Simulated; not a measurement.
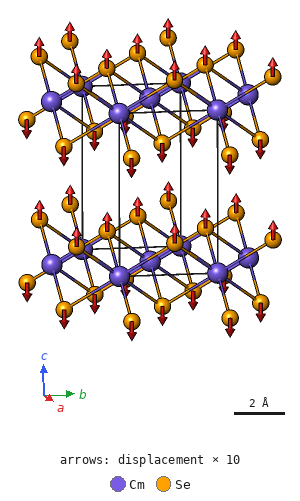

This is a relaxation of crystalline CmSe2 (built on the AuTe2 type) (coarse preliminary run). The starting structure is drawn; red arrows show the displacements (the part carried along by the change of the cell is left out), magnified 10 times.

The picture is a ball-and-stick view of the conventional cell (2 times the calculation's cell), seen slightly off an axis. Lengths and directions refer to the drawn axes.

Case: volume 31.656 Å^3/atom.

Method: DFT PBEsol, scalar-relativistic, plane waves, PAW. Settings: plane-wave cutoff 420 eV; k-point mesh 6 × 6 × 4; occupations gaussian; smearing width 0.05 eV; collinear spin; cell relaxed at fixed volume; force threshold 0.04 eV/Å; at most 40 steps.

### Atoms of which element are displaced furthest, and by how much?

Selenium: up to 0.082 Å, against 0.000 Å for curium.

### What happened in the run?

After 2 accepted moves (3 points after the start) the energy has fallen by 12.0 meV per atom. Largest force component: 0.4 eV/Å at the start, 0.02 eV/Å at the end. The pressure goes from 1.75 to −0.70 GPa. The SCF was repeated once at an unchanged geometry on a basis and grid sized afresh for the cell, which shifted the energy by less than 0.05 meV per atom at most. The largest moves relative to the cell, 0.082 Å, are those of Se atoms. Cm stays in place. The drawn cell changes at constant volume: a 7.030 → 7.094 Å (+0.9 %), b 4.058 → 4.095 Å (+0.9 %), c 6.657 → 6.540 Å (−1.8 %). Near-neighbour distances that change, for instance: Cm–Se 2.767 → 2.815 Å. The space group stays C2/m (No. 12). The run may lie on a higher electronic state than the lowest, so the end point isn't shown to be the ground-state structure. The run took 42 s on 4 threads of Arm Neoverse N1, with other jobs on the host, peak memory 0.6 GiB.
